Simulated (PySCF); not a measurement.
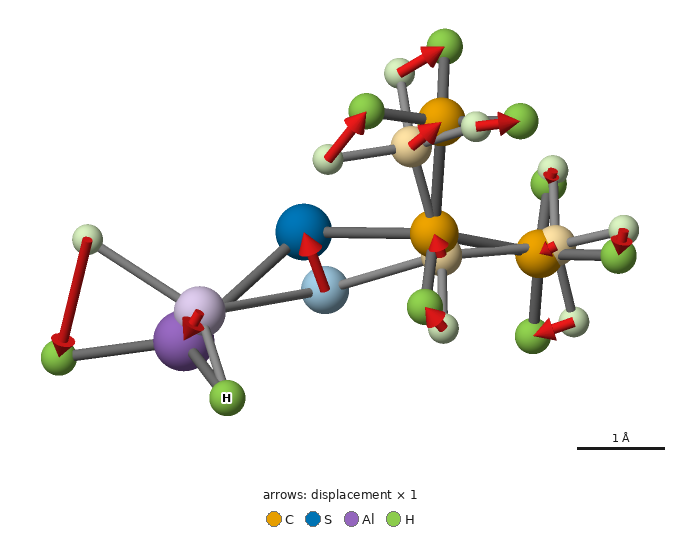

A relaxation of C3H9AlS. The starting structure is drawn faded, the final one solid; red arrows show the displacements, at their true length. The two geometries are superimposed by the best rigid fit.

The picture is a ball-and-stick view, seen from a free direction.

The start comes from GFN2-xTB. Its atoms were then displaced at random by about 0.01 Å.

All numbers below come from PySCF, PBE0-D3(BJ)/def2-SVP geometry optimisation, gas phase. 

Question: Which element moves most?

Answer: Hydrogen: up to 1.65 Å, against 0.78 Å for sulfur.

Question: What did the optimiser do to the structure, and how much energy did it gain?

Answer: An H atom moves most after the best rigid fit: 1.65 Å. By element the largest moves are H 1.65 Å, S 0.78 Å, C 0.47 Å, Al 0.41 Å. Among the contacts that change: Al–H 1.538 → 1.589 Å, C–S 1.901 → 1.856 Å, C–H 1.061 → 1.099 Å, Al–S 2.163 → 2.173 Å. Bond angles that change, for instance: C–S–Al 90.4° → 102.6°, S–Al–H 122.7° → 117.1°, H–Al–H 119.2° → 124.9°. Among other motions, groups turn about Al–S by about 55°, C–S by about 40°. After 12 geometry steps the energy has fallen by 0.399 eV. The run took 82 s on 1 thread of Arm Neoverse V1, with other jobs on the host.
